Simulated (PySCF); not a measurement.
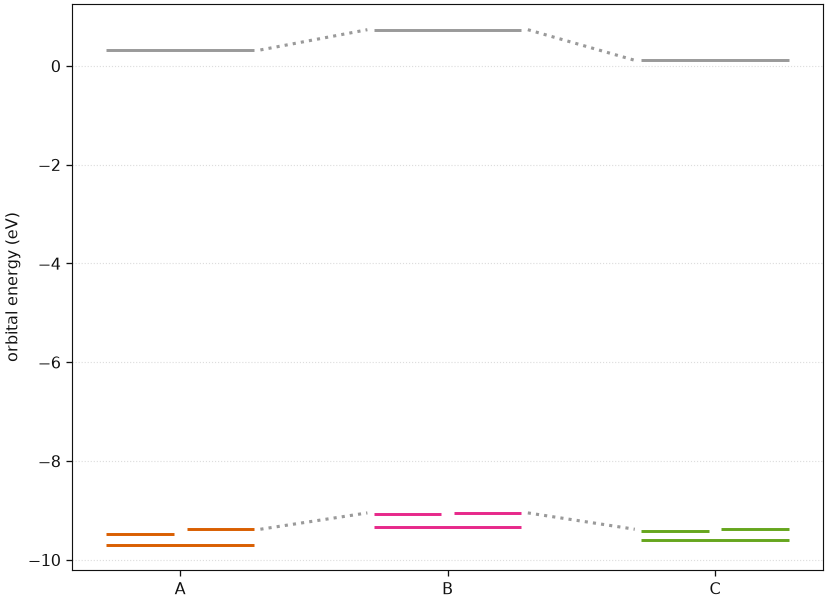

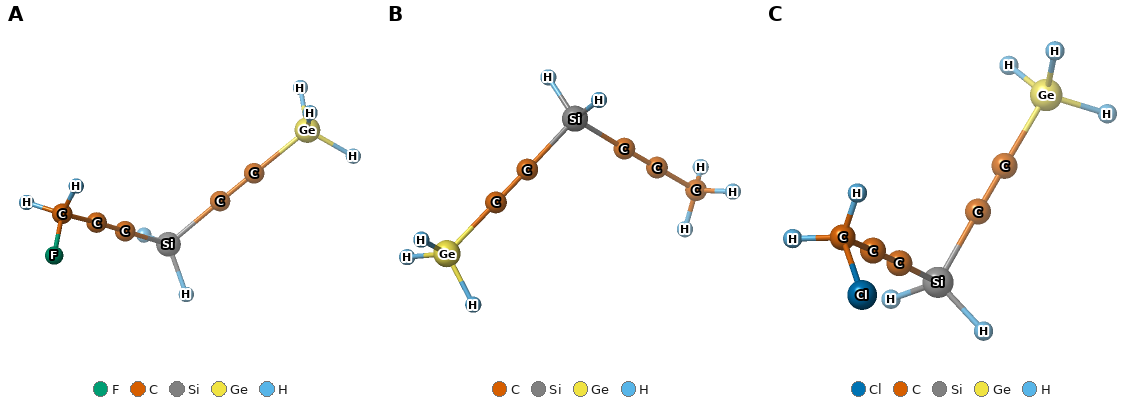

Related molecules: A is C₅H₇FGeSi, SMILES FCC#C[SiH2]C#[C][GeH3], singlet; B is C₅H₈GeSi, SMILES CC#C[SiH2]C#[C][GeH3], singlet; C is C₅H₇ClGeSi, SMILES ClCC#C[SiH2]C#[C][GeH3], singlet. Frontier orbital energies, CAM-B3LYP/def2-SVPD in PySCF 2.14.0, at a GFN2-xTB geometry (no frequency check); drawn are at most three filled levels and, in grey, the LUMO with any level within 0.03 eV of it; dotted lines join the HOMOs and the LUMOs.

What does the change do to the frontier levels?

From A to B the HOMO rises by 0.33 eV and the LUMO rises by 0.41 eV, so the separation goes from 9.70 to 9.78 eV. From A to C the HOMO hardly moves and the LUMO falls by 0.21 eV, so the separation goes from 9.70 to 9.50 eV.

Limits of at least one run: empty levels above zero depend strongly on the basis; the tight-binding geometry is rougher than a DFT one and adds to the error.

Time and hardware: 3 timed runs behind this (TDDFT CAM-B3LYP/def2-SVPD; inputs of 15 atoms) needed 1.7 to 2.4 min of wall time each, on one thread of Arm Neoverse N1. The hosts were shared with other jobs, which can slow a run.
